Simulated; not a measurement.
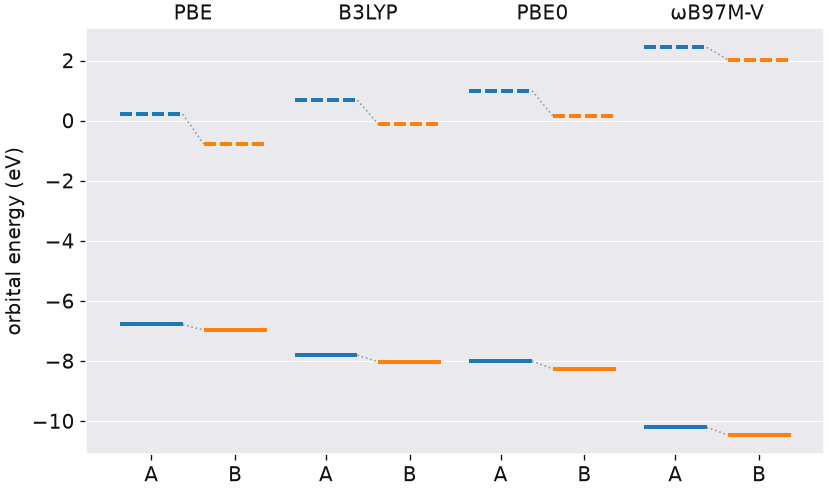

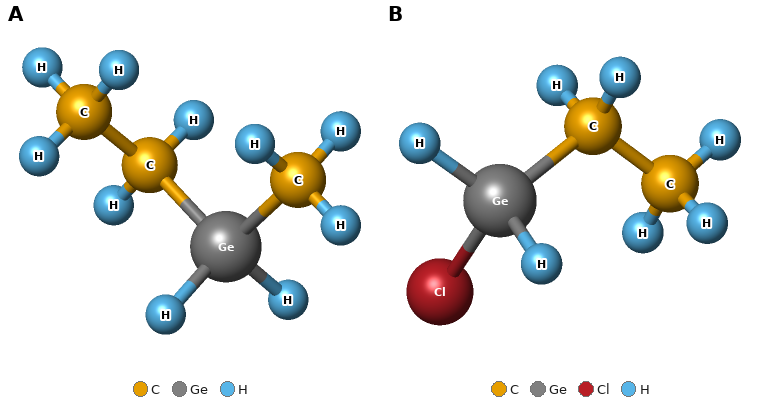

One change: A, C₃H₁₀Ge (SMILES C[CH2][GeH2][CH3]), becomes B, C₂H₇ClGe (SMILES C[CH2][GeH2][Cl]). CH₃ on Ge is replaced by Cl. HOMO (solid) and LUMO (dashed) computed in def2-TZVPP at PBE0-D4/def2-TZVP geometries, both minima by their frequencies, gas phase. Empty levels above zero depend strongly on the basis.

> What does the change do to HOMO and LUMO?

PBE: the HOMO falls by 0.18 eV, the LUMO falls by 1.00 eV, and the separation goes from 7.00 to 6.19 eV. B3LYP: the HOMO falls by 0.23 eV, the LUMO falls by 0.80 eV, and the separation goes from 8.48 to 7.91 eV. PBE0: the HOMO falls by 0.26 eV, the LUMO falls by 0.85 eV, and the separation goes from 9.00 to 8.41 eV. ωB97M-V: the HOMO falls by 0.26 eV, the LUMO falls by 0.41 eV, and the separation goes from 12.64 to 12.49 eV.

> Do the functionals agree on the effect?

They agree on the direction for both levels; the HOMO shift lies between −0.26 and −0.18 eV and the LUMO shift between −1.00 and −0.41 eV, while the separations themselves differ by up to 6.3 eV between functionals.

Known limits of this run: one conformer of each flexible molecule.
